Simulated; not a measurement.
C₄H₁₂OSi (SMILES CCCC(O)[SiH3])

```yaml
atoms:
  - { symbol: C, position_ang: [-2.5787, -0.4466, 0.1670] }
  - { symbol: C, position_ang: [-1.0868, -0.5947, 0.4406] }
  - { symbol: C, position_ang: [-0.7855, -0.8530, 1.9145] }
  - { symbol: C, position_ang: [0.6893, -1.0924, 2.2325] }
  - { symbol: O, position_ang: [0.8616, -1.5673, 3.5719] }
  - { symbol: Si, position_ang: [1.8536, 0.4059, 2.0129] }
  - { symbol: H, position_ang: [-3.1261, -1.3511, 0.4571] }
  - { symbol: H, position_ang: [-2.7738, -0.2644, -0.8951] }
  - { symbol: H, position_ang: [-3.0031, 0.3919, 0.7317] }
  - { symbol: H, position_ang: [-0.5628, 0.3090, 0.1029] }
  - { symbol: H, position_ang: [-0.6834, -1.4224, -0.1594] }
  - { symbol: H, position_ang: [-1.1606, -0.0100, 2.5166] }
  - { symbol: H, position_ang: [-1.3367, -1.7422, 2.2534] }
  - { symbol: H, position_ang: [1.0516, -1.9138, 1.6012] }
  - { symbol: H, position_ang: [0.4796, -0.9012, 4.1608] }
  - { symbol: H, position_ang: [1.7866, 1.0528, 0.6684] }
  - { symbol: H, position_ang: [3.2589, -0.0098, 2.2701] }
  - { symbol: H, position_ang: [1.4628, 1.4205, 3.0393] }
```

Method: RKS PBE0/6-31G*.

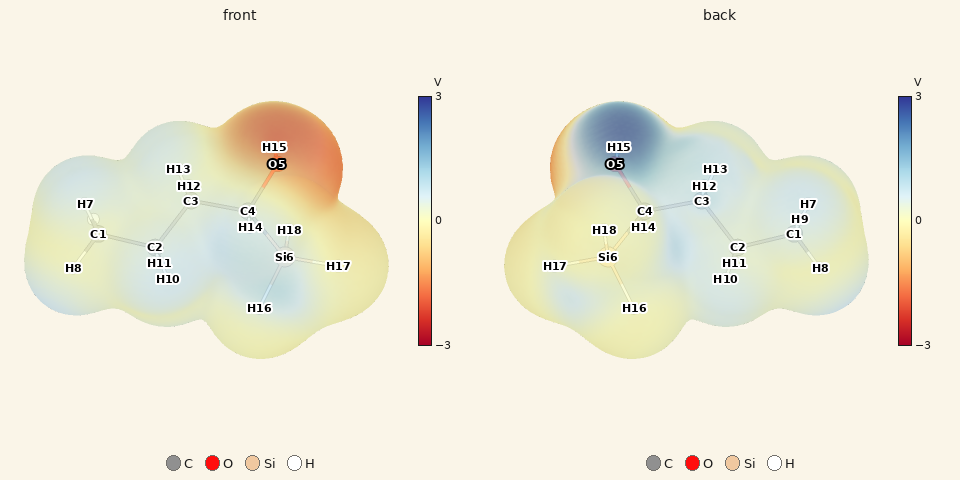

Figure 1. The molecular electrostatic potential painted on the density surface at 0.002 e/bohr³, seen from the front and from behind; red is negative and blue positive.

> Where is the surface potential most negative and most positive?

The most negative region (about −1.6 V) lies over O5, the most positive (about +2.3 V) over H15. O5 is a likely acceptor of a hydrogen bond.

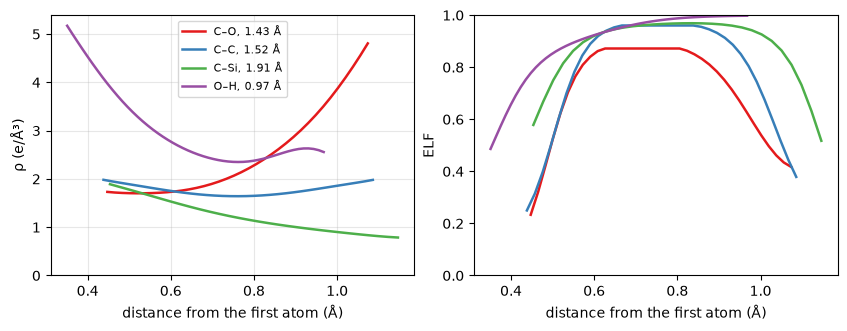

Figure 2. Total electron density and ELF along straight lines between neighbouring atoms. The curves leave out the atomic cores.

> What can be read from the curves?

C–O (1.43 Å): ρ is about 1.9 e/Å³ halfway, with its minimum of 1.7 e/Å³ about 0.5 Å from C; the ELF peaks at about 0.85 between the atoms (a shared but strongly polarised pair).
C–C (1.52 Å): the density is about 1.6 e/Å³ at the midpoint; the ELF peaks at about 0.95 between the atoms; a covalent bond.
C–Si (1.91 Å): the density is about 0.94 e/Å³ at the midpoint; the ELF peaks at about 0.95 between the atoms: a shared electron pair.
O–H (0.97 Å): ρ at the midpoint is about 3.6 e/Å³; the ELF climbs to about 1 towards the hydrogen, as it does in any bond to H: a covalent bond by its length.

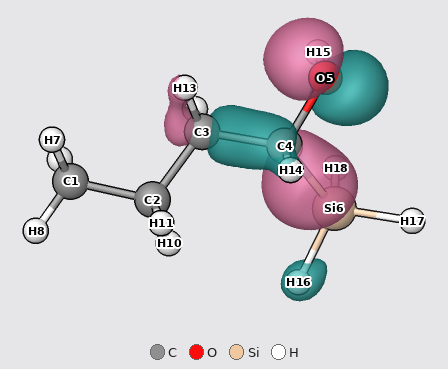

Figure 3. The HOMO at ±0.15 Å⁻³ᐟ² (teal and pink are the two phases), seen at a tilt.

> Where does this orbital lie, and at what energy?

It lies mainly on O5 (about 45 %), C4 (about 20 %), Si6 (about 15 %) and C3 (about 5 %). Its energy is −7.12 eV.

Cost: the PBE0/6-31G* relaxation behind this (18 atoms in its input) took 1.7 min of wall time on 2 threads of AMD EPYC 7571, with a peak memory of 0.32 GiB. Command: `dft run input.yaml --threads 2 --pin off --max-ram 3072MiB --backend cpu --events-out ev --progress --plain --runs-dir out`. The host was shared, and the program was a development build.
